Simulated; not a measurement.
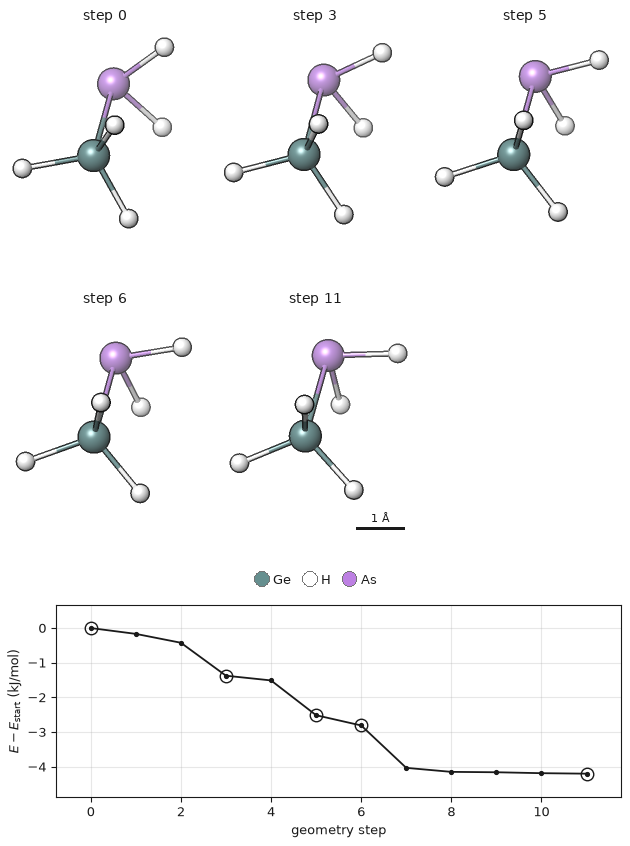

Frames of a relaxation of GeAsH5, marked on the history of the run. Style: ball-and-stick. Shown from a free direction.

It is one of the separated products of a reaction.

Level of theory: RKS PBE0-D4/def2-TZVP.

The input:
```yaml
crystal:
  periodic: [false, false, false]
  atoms:
    - {symbol: Ge, position_ang: [-1.483188, -0.055002, 0.083813]}
    - {symbol: H, position_ang: [-1.237183, 1.006757, 1.166475]}
    - {symbol: H, position_ang: [-1.270971, -1.452035, 0.690876]}
    - {symbol: H, position_ang: [-2.958231, 0.038141, -0.361481]}
    - {symbol: As, position_ang: [-0.023127, 0.222593, -1.828664]}
    - {symbol: H, position_ang: [-1.074629, 0.966231, -2.649336]}
    - {symbol: H, position_ang: [0.555517, 1.522429, -1.296688]}
basis:
  gaussian: {orbitals: def2-TZVP}
hamiltonian: {xc: pbe0, dispersion: d4}
relax: {f_tol: 0.005, max_steps: 200}
```

Command:
```bash
dft run in.yaml --threads 8 --pin off --events-out ev --progress --plain --max-ram 19148MiB
```

What happens along the run?

Answer. After 11 geometry steps the energy has fallen by 4.20 kJ/mol. Largest force component: 0.32 eV/Å at the start, 0.0019 eV/Å at the end. The largest moves after the best rigid fit, 0.71 Å, are those of H6 and H7. Largest moves by element: H 0.71 Å, As 0.36 Å, Ge 0.09 Å. Among the contacts that change: As5–H6 1.527 → 1.523 Å. Among other motions, groups turn about Ge1–As5 by about 50°. From step 0 to 3: H atoms move most (0.21 Å), energy −1.37 kJ/mol. From step 3 to 5: H6 moves most (0.21 Å), energy −1.14 kJ/mol. From step 5 to 6: H atoms move most (0.11 Å), energy −0.30 kJ/mol. From step 6 to 11: H atoms move most (0.21 Å), energy −1.39 kJ/mol.

Run time: the PBE0-D4/def2-TZVP relaxation behind this (7 atoms in its input) took 12 s of wall time on 8 threads of Arm Neoverse V1. The host was shared, so the time is rough. The program was a development build.
